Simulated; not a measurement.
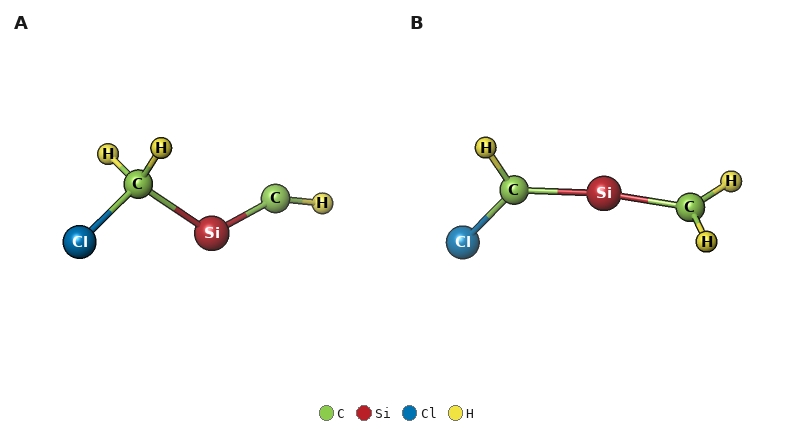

2 stationary structures of one formula. Geometries: PBE0-D4/def2-TZVP. Electronic energies: RHF-CCSD(T) (frozen core)/def2-TZVPP, without zero-point energy. No frequency run is at hand to confirm each as a minimum. Each is one conformer, not always the lowest.

### Which structure is the most stable?

B is lowest; A lies 3.5 kcal/mol above it (Cs).

Give E(B) − E(A) in kcal/mol at these levels too: PBE0-D4/def2-TZVP; PBE0-D4/def2-TZVPP; RHF-CCSD(T) (frozen core)/def2-TZVPP; PBE-D4/def2-TZVPP; r2SCAN-D4/def2-TZVPP; B3LYP-D4/def2-TZVPP; ωB97M-V/def2-TZVPP.

```
                               level  E(B) − E(A) (kcal/mol)
                   PBE0-D4/def2-TZVP                   −11.5
                  PBE0-D4/def2-TZVPP                   −11.5
RHF-CCSD(T) (frozen core)/def2-TZVPP                    −3.5
                   PBE-D4/def2-TZVPP                   −10.0
                r2SCAN-D4/def2-TZVPP                   −10.3
                 B3LYP-D4/def2-TZVPP                    −9.9
                  ωB97M-V/def2-TZVPP                   −11.3
```

Timing: 14 timed runs behind this (inputs of 7 atoms) took 1.6 to 90 s of wall time each (median 3.1 s), on 2 threads of AMD EPYC 7B13. For example: PBE-D4/def2-TZVPP (2 runs), 1.6 s each; PBE0-D4/def2-TZVP relaxation, 90 s. The times give a sense of scale, and aren't a controlled comparison. The hosts were shared, and the program was a development build.
